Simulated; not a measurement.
MoS2: single-point calculation

- system: MoS2 (R3m, 3 atoms in the cell)
- method: independent-particle optics of PBE with spin-orbit coupling bands, plane waves, PAW

The structure was built on a prototype by a generator. The geometry comes from this level: r2scan-rvv10.

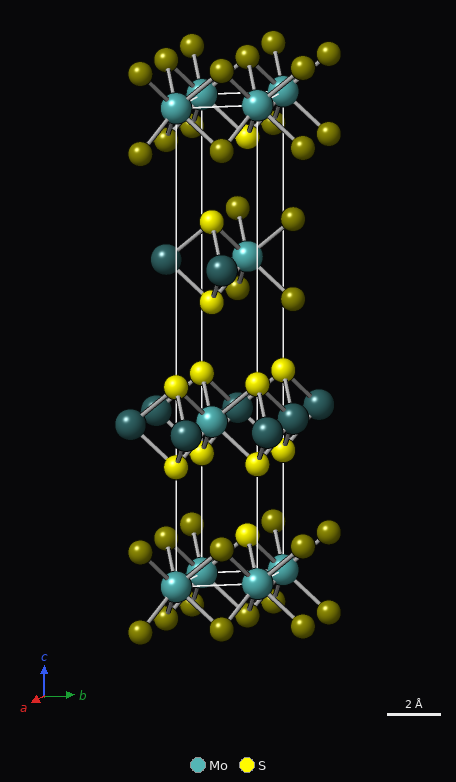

Fig. 1: The structure (ball-and-stick view of the cell 3 times as large as that of the calculation, set on its symmetry axes, seen slightly off an axis; neighbours outside the cell are drawn fainter). An atom can appear more than once, as a periodic image. Near neighbours in the periodic cell (some may lie outside the picture): Mo has 6 S at 2.40 Å; S has 3 Mo at 2.40 Å.

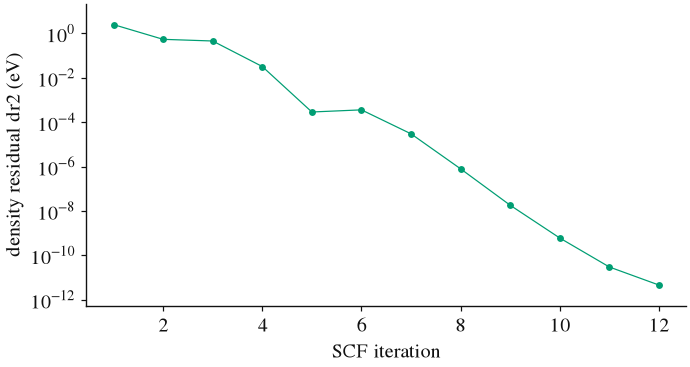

Fig. 2: Convergence of the self-consistent field: density residual dr2 against the SCF iteration. The residual falls almost steadily, with no more than small rises.

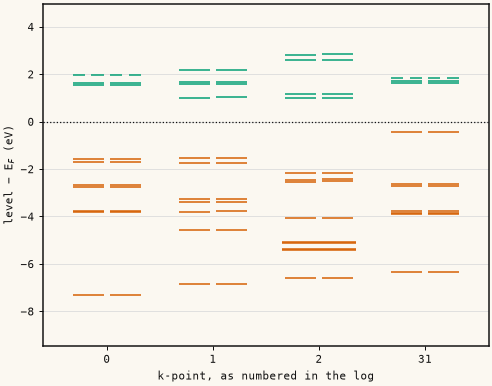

Fig. 3: Kohn–Sham levels near the Fermi level (dotted) at the few k-points that the log prints; levels within 0.02 eV of each other stand side by side. Among these points the highest filled and lowest empty levels are 1.42 eV apart; the gap on the full mesh, 0.93 eV, has an edge at a point that isn't printed.

These pictures come from the run below.

### Input file
```yaml
crystal:
  lattice:
    - [1.5875907347, 0.916595938, 6.1939395993]
    - [-1.5875907347, 0.916595938, 6.1939395993]
    - [0.0, -1.833191876, 6.1939395993]
  atoms:
    - { symbol: Mo, position: [-1.46007e-05, -1.46007e-05, -1.46007e-05] }
    - { symbol: S, position: [0.4170015121, 0.4170015121, 0.4170015121] }
    - { symbol: S, position: [0.2496797553, 0.2496797553, 0.2496797553] }
kpoints:
  mp_grid: { grid: [6, 6, 6] }
hamiltonian:
  xc: pbe
scf:
  occupations: { method: fermi_dirac, width: 0.02 }
  n_extra_bands: 28
magnetization:
  noncollinear: true
  spin_orbit: true
output:
  optics: { e_range: [0, 12], de: 0.05, sigma: 0.1, bands: scf }
  write_density: true
  write_potential: true
  elf: true
  volumetric_format: npy
```

Command:
```bash
dft run input.yaml --threads 4 --pin off --max-ram 3686MiB --backend cpu --events-out ev --progress --plain --runs-dir out
```

### The program's output
```
basis.fft_grid_basis auto: the FFT boxes are laid along the combinations [[1, -1, 0], [0, 1, 0], [0, -1, 1]] of the cell's own vectors, 3.175, 6.460 and 3.175 Å long. The dense box has 24×45×24 points. Along the cell's own vectors, as sized, it would have 45×45×45, 3.52 times as many. Of the 6 symmetry operations that the crystal satisfies within crystal.symmetry.tolerance (time reversal apart; of a slab, those that keep its plane) the dense box along the cell's own vectors carries 6, and the one as laid loses 4 of those. basis.fft_grid_basis: typed keeps the cell's own vectors: state it where this run's energies or levels are differenced outside the engine with another run's, or held beside a run that keeps those vectors. Those combinations have planes normal to reciprocal vector 3, as the cell's own vectors have. Each planar average written beside output.write_density, output.write_potential has a row for each plane of the box: 24. The volumetric files lie along those combinations, not along the cell's own vectors: a cube or XSF file states them, and fields.json those of NumPy files.
scf.n_extra_bands = 28 over 26 filled bands (N_el = 26.0): the run solves 54 bands
Engine: dft, aarch64-unknown-linux-gnu
Pseudopotentials: kind: paw_fr
Pseudopotential: Mo, paw_fr, valence charge 14, recommended cutoff 420 eV (normal), Mo.paw#standard-fr
Pseudopotential: S, paw_fr, valence charge 6, recommended cutoff 420 eV (normal), S.paw#standard-fr
Functional definition: PBE
  parameter kappa = 0.804
  parameter beta = 0.06672455060314922
  exchange = pbe_x(kappa = kappa, mu = beta*pi^2/3)
  correlation = pbe_c(beta = beta)
non-collinear run that drives no moment, with spin-orbit: no starting moment large enough to seed its density (crystal.atoms[].spin), no starting occupations that ask for one, no magnetisation constraint and no magnetic field, so the semilocal B_xc is pinned to zero
Crystal: 3 atoms, lattice volume = 54.080 Å³
Basis set: ecut = 420 eV, 1035 PW (Γ), FFT grids on a1−a2, a2, −a2+a3
Bands: 54, of which v1, the nominal top of the filled ones, is band 26 counted from 1 (25 counted from 0)
Symmetry: 6 space group operations + 6 with time reversal
Magnetic group: BNS 160.66 (UNI 1296), of the structure as read, at distance tolerance 3.8e-5 Å
k-points: 32 of 216 (time reversal used)
Projection manifold: j_resolved (fully-relativistic pseudo-atomic orbitals)
Non-local potential: Mo, projectors of the file, l = 0: 3, l = 1: 4, l = 2: 4, l = 3: 2
Non-local potential: S, projectors of the file, l = 0: 2, l = 1: 4, l = 2: 4
PAW form: soft (Blöchl's): semilocal exchange-correlation on the pseudo side does not see the compensation charge
PAW one-centre angular grid: Mo, 590 points (default); XC on 64 Gauss nodes
PAW one-centre angular grid: S, 110 points (default); XC on 64 Gauss nodes
Initial density: superposition of atomic densities (chi_scale 0.1, normalization cell, long waves kept (reshape's long-wave potential 0.07 eV rms))
Initial wavefunctions: pseudopotential atomic-orbital guess
Functional: x = pbe(κ = 0.804, μ = 0.2195149727645171), c = pbe(β = 0.06672455060314922)
SCF iter   1: F=—  HF=-6764.710382 eV  |F-HF|=—  |Δ(HF+E_count)|=         —  Δρ=6.11e-2  dr2=2.52e0  dr2_m=0.00e0 (ungated)  ethr=3.10e-3  |M|=0.00e0 ∫|m|=0.00e0 μB  |m|>n=0.0e0 m-floor=0.0e0 τ_xc=0.0e0  β_m=0.30  ⟨swp⟩=6.7  Hψ=8693  notcnv=0  defer=307
preconditioner: auto → none  [insulator: Δε(μ)=0.785 eV  Ē_g=14.472 eV  σ=0.020 eV  W_gap=1.00  n_scr=16 (ndim 8)  ℏωp=21.4 eV  f_vac=0.002  D(μ)=0.00/eV (n_scr^D=0)  ε∞_Penn≈3.2]
SCF iter   2: F=—  HF=-6764.062336 eV  |F-HF|=—  |Δ(HF+E_count)|=   6.48e-1  Δρ=2.74e-2  dr2=5.46e-1  dr2_m=0.00e0 (ungated)  ethr=3.10e-3  |M|=0.00e0 ∫|m|=0.00e0 μB  |m|>n=0.0e0 m-floor=0.0e0 τ_xc=0.0e0  β_m=0.35  ⟨swp⟩=3.0  Hψ=3084  notcnv=0  defer=638
SCF iter   3: F=—  HF=-6764.018830 eV  |F-HF|=—  |Δ(HF+E_count)|=   4.35e-2  Δρ=2.34e-2  dr2=4.59e-1  dr2_m=0.00e0 (ungated)  ethr=2.10e-3  |M|=0.00e0 ∫|m|=0.00e0 μB  |m|>n=0.0e0 m-floor=0.0e0 τ_xc=0.0e0  β_m=0.31  ⟨swp⟩=2.0  Hψ=1792  notcnv=0  defer=638
SCF iter   4: F=—  HF=-6763.957421 eV  |F-HF|=—  |Δ(HF+E_count)|=   6.14e-2  Δρ=1.14e-2  dr2=3.25e-2  dr2_m=0.00e0 (ungated)  ethr=1.77e-3  |M|=0.00e0 ∫|m|=0.00e0 μB  |m|>n=0.0e0 m-floor=0.0e0 τ_xc=0.0e0  β_m=0.49  ⟨swp⟩=2.0  Hψ=2272  notcnv=0  defer=638
SCF iter   5: F=—  HF=-6763.954719 eV  |F-HF|=—  |Δ(HF+E_count)|=   2.70e-3  Δρ=1.06e-3  dr2=2.90e-4  dr2_m=0.00e0 (ungated)  ethr=1.25e-4  |M|=0.00e0 ∫|m|=0.00e0 μB  |m|>n=0.0e0 m-floor=0.0e0 τ_xc=0.0e0  β_m=0.61  ⟨swp⟩=2.0  Hψ=1344  notcnv=0  defer=640
SCF iter   6: F=—  HF=-6763.954872 eV  |F-HF|=—  |Δ(HF+E_count)|=   1.53e-4  Δρ=4.59e-4  dr2=3.62e-4  dr2_m=0.00e0 (ungated)  ethr=1.11e-6  |M|=0.00e0 ∫|m|=0.00e0 μB  |m|>n=0.0e0 m-floor=0.0e0 τ_xc=0.0e0  β_m=0.61  ⟨swp⟩=2.0  Hψ=1916  notcnv=0  defer=640
SCF iter   7: F=—  HF=-6763.954811 eV  |F-HF|=—  |Δ(HF+E_count)|=   6.08e-5  Δρ=1.95e-4  dr2=3.01e-5  dr2_m=0.00e0 (ungated)  ethr=1.11e-6  |M|=0.00e0 ∫|m|=0.00e0 μB  |m|>n=0.0e0 m-floor=0.0e0 τ_xc=0.0e0  β_m=0.56  ⟨swp⟩=2.0  Hψ=1498  notcnv=0  defer=640
SCF iter   8: F=—  HF=-6763.954808 eV  |F-HF|=—  |Δ(HF+E_count)|=   3.38e-6  Δρ=5.88e-5  dr2=7.96e-7  dr2_m=0.00e0 (ungated)  ethr=1.16e-7  |M|=0.00e0 ∫|m|=0.00e0 μB  |m|>n=0.0e0 m-floor=0.0e0 τ_xc=0.0e0  β_m=0.65  ⟨swp⟩=2.4  Hψ=1490  notcnv=0  defer=640
SCF iter   9: F=—  HF=-6763.954808 eV  |F-HF|=—  |Δ(HF+E_count)|=   7.75e-8  Δρ=9.37e-6  dr2=1.82e-8  dr2_m=0.00e0 (ungated)  ethr=3.06e-9  |M|=0.00e0 ∫|m|=0.00e0 μB  |m|>n=0.0e0 m-floor=0.0e0 τ_xc=0.0e0  β_m=0.69  ⟨swp⟩=2.3  Hψ=1567  notcnv=0  defer=640
SCF iter  10: F=—  HF=-6763.954808 eV  |F-HF|=—  |Δ(HF+E_count)|=   1.64e-8  Δρ=1.32e-6  dr2=6.07e-10  dr2_m=0.00e0 (ungated)  ethr=6.99e-11  |M|=0.00e0 ∫|m|=0.00e0 μB  |m|>n=0.0e0 m-floor=0.0e0 τ_xc=0.0e0  β_m=0.66  ⟨swp⟩=2.2  Hψ=1742  notcnv=0  defer=640
SCF iter  11: F=—  HF=-6763.954808 eV  |F-HF|=—  |Δ(HF+E_count)|=  3.17e-10  Δρ=3.63e-7  dr2=3.00e-11  dr2_m=0.00e0 (ungated)  ethr=2.34e-12  |M|=0.00e0 ∫|m|=0.00e0 μB  |m|>n=0.0e0 m-floor=0.0e0 τ_xc=0.0e0  β_m=0.70  ⟨swp⟩=2.2  Hψ=1809  notcnv=0  defer=640
SCF iter  12: F=-6763.954808 eV  HF=-6763.954808 eV  |F-HF|=0.00e0  |Δ(HF+E_count)|=  4.64e-11  Δρ=8.26e-8  dr2=4.61e-12  dr2_m=0.00e0 (ungated)  ethr=1.00e-12  |M|=0.00e0 ∫|m|=0.00e0 μB  |m|>n=0.0e0 m-floor=0.0e0 τ_xc=0.0e0  ⟨swp⟩=10.7  Hψ=8811  notcnv=0
SCF 1 converged in 12 iterations: F = -6763.954808 eV  dr2 = 4.61e-12
  greatest PAW one-centre occupation: 0.998 electrons in one spin orbital (limit 2), on the Mo atom at site 0 (counted from 0), in its partial waves of l = 0
Optics k sum: 0 of 32 k-points
Optics k sum: 2 of 32 k-points
Optics k sum: 4 of 32 k-points
Optics k sum: 5 of 32 k-points
Optics k sum: 7 of 32 k-points
Optics k sum: 8 of 32 k-points
Optics k sum: 10 of 32 k-points
Optics k sum: 12 of 32 k-points
Optics k sum: 13 of 32 k-points
Optics k sum: 15 of 32 k-points
Optics k sum: 16 of 32 k-points
Optics k sum: 18 of 32 k-points
Optics k sum: 20 of 32 k-points
Optics k sum: 21 of 32 k-points
Optics k sum: 23 of 32 k-points
Optics k sum: 24 of 32 k-points
Optics k sum: 26 of 32 k-points
Optics k sum: 28 of 32 k-points
Optics k sum: 29 of 32 k-points
Optics k sum: 31 of 32 k-points
Optics k sum: 32 of 32 k-points
Optics k sum: 0 of 32 k-points
Optics k sum: 2 of 32 k-points
Optics k sum: 4 of 32 k-points
Optics k sum: 5 of 32 k-points
Optics k sum: 7 of 32 k-points
Optics k sum: 8 of 32 k-points
Optics k sum: 10 of 32 k-points
Optics k sum: 12 of 32 k-points
Optics k sum: 13 of 32 k-points
Optics k sum: 15 of 32 k-points
Optics k sum: 16 of 32 k-points
Optics k sum: 18 of 32 k-points
Optics k sum: 20 of 32 k-points
Optics k sum: 21 of 32 k-points
Optics k sum: 23 of 32 k-points
Optics k sum: 24 of 32 k-points
Optics k sum: 26 of 32 k-points
Optics k sum: 28 of 32 k-points
Optics k sum: 29 of 32 k-points
Optics k sum: 31 of 32 k-points
Optics k sum: 32 of 32 k-points
SCF converged after 12 iterations
Magnetization: |M| = 0.0000 μB,  M = (+0.0000, +0.0000, +0.0000) μB
Absolute magnetization: 0.0000 μB (∫|m|)
  site 0: m = (+0.0000, +0.0000, +0.0000) μB, |m| = 0.0000 μB  (R = 0.99 Å)
  site 1: m = (+0.0000, +0.0000, +0.0000) μB, |m| = 0.0000 μB  (R = 0.99 Å)
  site 2: m = (+0.0000, +0.0000, +0.0000) μB, |m| = 0.0000 μB  (R = 0.99 Å)
Free energy (F): -6763.954808 eV
Harris-Foulkes:  -6763.954808 eV  (|F-HF|=0.00e0)
Internal energy: -6763.954808 eV  (E = F + TS)
E sigma→0 (E₀):  -6763.954808 eV
Fermi energy:    11.232461 eV
--- Per-component energies (eV) ---
  E_band       = -160.435552
  E_kinetic    = 656.256605
  E_local      = -1998.680019  (includes V_loc(G=0)·N_el)
  E_nonlocal   = 198.842006
  E_hartree    = 770.804609
  E_xc         = -378.617895
  E_vxc        = -405.175325  (∫ρ·V_xc dr)
  E_paw        = -4402.517267  (= ΣΔE_a)
  E_vpaw       = -153.288017  (= ΣTr[D̂ρ^β])
  E_aug_tail   = 0.000043  (compensation charges beyond the density's cutoff)
  E_ewald      = -1610.042890
  E_smearing   = -0.000000  (= −TS)
  E_closure    = -0.000000  (closes the sum)
  Σ components = -6763.954808   (vs F -6763.954808, Δ=0.00e0)
--- Band table (eV; the first three rows and the last of 32) ---
  k-point 0: bands = ["-50.7528", "-50.7528", "-26.4852", "-26.4852", "-24.0562", "-24.0562", "-23.8999", "-23.8999", "-4.1967", "-4.1967", "-2.5452", "-2.5452", "3.9240", "3.9240", "7.3990", "7.3990", "7.4647", "7.4647", "8.4890", "8.4890", "8.5748", "8.5748", "9.5331", "9.5331", "9.6595", "9.6595", "12.7655", "12.7655", "12.8468", "12.8468", "13.1878", "13.1878", "13.1897", "13.1897", "16.2394", "16.2394", "18.8373", "18.8373", "19.2217", "19.2217", "20.8306", "20.8306", "20.9068", "20.9068", "22.6143", "22.6143", "22.6282", "22.6282", "23.6643", "23.6643", "25.4716", "25.4716", "25.4935", "25.4935"]
  k-point 1: bands = ["-50.7431", "-50.7431", "-26.5119", "-26.5119", "-24.0715", "-24.0714", "-23.9591", "-23.9591", "-3.7894", "-3.7892", "-2.4162", "-2.4159", "4.3704", "4.3712", "6.6725", "6.6744", "7.4341", "7.4398", "7.8444", "7.8485", "7.9753", "7.9795", "9.4717", "9.4766", "9.6871", "9.6904", "12.2444", "12.2541", "12.7994", "12.8024", "12.8854", "12.8865", "13.3899", "13.3972", "17.7385", "17.7391", "19.3235", "19.3298", "19.8614", "19.8720", "20.5547", "20.5854", "21.1872", "21.1887", "22.0050", "22.0052", "22.6715", "22.6726", "22.9267", "22.9401", "24.0990", "24.1232", "25.6861", "25.7073"]
  k-point 2: bands = ["-50.7236", "-50.7236", "-26.5691", "-26.5691", "-24.1546", "-24.1546", "-24.0157", "-24.0157", "-2.8341", "-2.8324", "-2.1199", "-2.1175", "4.6183", "4.6191", "5.8198", "5.8589", "6.1184", "6.1580", "7.1611", "7.1613", "8.6896", "8.7049", "8.7780", "8.7912", "9.0607", "9.0648", "12.2058", "12.2213", "12.3885", "12.3885", "13.8370", "13.8412", "14.0574", "14.0604", "17.6964", "17.7041", "18.1394", "18.1640", "18.5211", "18.5522", "20.9150", "20.9325", "21.7818", "21.8115", "22.8159", "22.8182", "23.2762", "23.2797", "23.6806", "23.6813", "25.1646", "25.1750", "25.5226", "25.5230"]
  k-point 31: bands = ["-50.7528", "-50.7528", "-26.4853", "-26.4853", "-24.0563", "-24.0563", "-23.8999", "-23.8999", "-3.9577", "-3.9577", "-2.9444", "-2.9444", "4.8827", "4.8827", "7.3399", "7.3399", "7.3855", "7.3855", "7.4619", "7.4619", "8.5183", "8.5183", "8.6022", "8.6022", "10.7854", "10.7854", "12.8547", "12.8547", "12.9275", "12.9275", "13.0652", "13.0652", "13.0707", "13.0707", "16.3569", "16.3569", "19.2939", "19.2939", "20.6396", "20.6396", "20.7146", "20.7146", "20.7660", "20.7660", "22.2293", "22.2293", "23.0179", "23.0179", "23.0321", "23.0321", "25.6002", "25.6002", "25.6699", "25.6699"]
```

### File v_z.tsv
```
# z_ang	v_es[eV]	v_tot[eV]	b_x[eV]	b_y[eV]	b_z[eV]
# format = dft-planar-average/11
# xc	pbe
# density_cutoff_ev	1680
# datasets	Mo=:simpson_from_first_knot:soft	S=:simpson_from_first_knot:soft
# lattice	1.587590735	0.916595938	6.193939599
# lattice	-1.587590735	0.916595938	6.193939599
# lattice	0.000000000	-1.833191876	6.193939599
# sites	3
# site	42	0.000000000	0.000000000	-0.000271308
# site	16	0.000000000	0.000000000	7.748646536
# site	16	0.000000000	0.000000000	4.639503970
0.000000	2.300729e0	-8.868234e0	0.000000e0	0.000000e0	0.000000e0
0.269147	1.457940e0	-1.009708e1	0.000000e0	0.000000e0	0.000000e0
0.538294	9.271749e-1	-1.096303e1	0.000000e0	0.000000e0	0.000000e0
0.807441	7.129759e-1	-1.145879e1	0.000000e0	0.000000e0	0.000000e0
1.076588	7.335220e-1	-1.162258e1	0.000000e0	0.000000e0	0.000000e0
1.345735	9.411455e-1	-1.146221e1	0.000000e0	0.000000e0	0.000000e0
1.614882	1.346418e0	-1.098828e1	0.000000e0	0.000000e0	0.000000e0
1.884029	1.942804e0	-1.024913e1	0.000000e0	0.000000e0	0.000000e0
2.153175	2.667601e0	-9.320515e0	0.000000e0	0.000000e0	0.000000e0
2.422322	3.480982e0	-8.246122e0	0.000000e0	0.000000e0	0.000000e0
2.691469	4.416094e0	-7.014394e0	0.000000e0	0.000000e0	0.000000e0
2.960616	5.494999e0	-5.606619e0	0.000000e0	0.000000e0	0.000000e0
3.229763	6.629257e0	-4.080960e0	0.000000e0	0.000000e0	0.000000e0
3.498910	7.686316e0	-2.577110e0	0.000000e0	0.000000e0	0.000000e0
3.768057	8.596437e0	-1.230206e0	0.000000e0	0.000000e0	0.000000e0
4.037204	9.318206e0	-1.438580e-1	0.000000e0	0.000000e0	0.000000e0
4.306351	9.727950e0	5.240985e-1	0.000000e0	0.000000e0	0.000000e0
4.575498	9.654021e0	5.801813e-1	0.000000e0	0.000000e0	0.000000e0
4.844645	9.051228e0	-3.855174e-2	0.000000e0	0.000000e0	0.000000e0
5.113792	8.053372e0	-1.195332e0	0.000000e0	0.000000e0	0.000000e0
5.382939	6.865066e0	-2.654310e0	0.000000e0	0.000000e0	0.000000e0
5.652086	5.637606e0	-4.236400e0	0.000000e0	0.000000e0	0.000000e0
5.921232	4.456918e0	-5.834923e0	0.000000e0	0.000000e0	0.000000e0
6.190379	3.335675e0	-7.401767e0	0.000000e0	0.000000e0	0.000000e0
```

### File optics_head.txt
```
# E[eV]	eps2_xx	eps2_yy	eps2_zz	eps2_xy	eps2_xz	eps2_yz	eps1_xx	eps1_yy	eps1_zz	eps1_xy	eps1_xz	eps1_yz	loss_summed_bands_xx	loss_summed_bands_yy	loss_summed_bands_zz
# format = dft-optics/6
# eps_inf(xx yy zz) = 16.044950 16.044950 9.546150
# eps_inf_bands = summed_by_request
# eps_inf_summed_bands(xx yy zz) = 16.044950 16.044950 9.546150
# k_sum = mesh_cells
# eps2_relative_error = 0.0038
# eps_inf_relative_error = 0.0037
# f_sum_n_eff(xx yy zz) = 19.049990 19.049990 19.160646 of n_electrons = 26.000000
# f_sum_n_eff_momentum_only(xx yy zz) = 20.435882 20.435882 20.504070
# loss_f_sum_n_eff(xx yy zz) = 19.051254 19.051254 19.159969
# perfect_screening_sum(xx yy zz) = 0.937675 0.937675 0.895246
# perfect_screening_sum_on_rows(xx yy zz) = 0.937679 0.937679 0.895246
# the maxima of the summed bands' own loss function (the loss_summed_bands columns) are measured between the rows too: peak_sampling_summed_bands says what part of their heights the rows count for, and missed_extrema_summed_bands lists those of which they count for under four fifths, the half width
# peak_sampling_summed_bands_xx(least_part_sampled least_sampled_at_ev n_extrema n_missed) = 9.951276e-1 1.9247142246246896 13 0
# peak_sampling_summed_bands_yy(least_part_sampled least_sampled_at_ev n_extrema n_missed) = 9.951276e-1 1.9247142246246844 13 0
# peak_sampling_summed_bands_zz(least_part_sampled least_sampled_at_ev n_extrema n_missed) = 9.961144e-1 6.823696692601128 13 0
# n_bands = 54
# the loss_summed_bands columns' heights are not shown to be converged in n_bands (the SCF's count)
# valid_up_to_ev = 13.962381
# least_direct_gap_ev = 1.605304e0 at k(fractional) = 0.166667 -0.500000 -0.166667, k_point = 24, channel = 0, bands = 25 26 (counted from 0)
# evaluated_top_ev = 79.000000
# all_electron_strengths = true
```

### Summary

```json
{"quantity": "outcome", "value": "converged"}
{"quantity": "space group (tolerance 0.01 Å)", "value": "R3m (160)"}
{"quantity": "electrons treated", "value": "26"}
{"quantity": "free energy", "value": "−6763.9548 eV"}
{"quantity": "Fermi energy", "value": "11.232 eV"}
{"quantity": "gap on the k-point mesh", "value": "0.93 eV"}
{"quantity": "net moment of the cell", "value": "0.00 μB"}
{"quantity": "integrated absolute moment", "value": "0.00 μB"}
{"quantity": "hardware", "value": "4 threads of Arm Neoverse V1, 24 GiB of memory available, shared host"}
{"quantity": "wall time", "value": "2.9 min (CPU time 7 min)"}
{"quantity": "peak memory", "value": "1.1 GiB"}
```
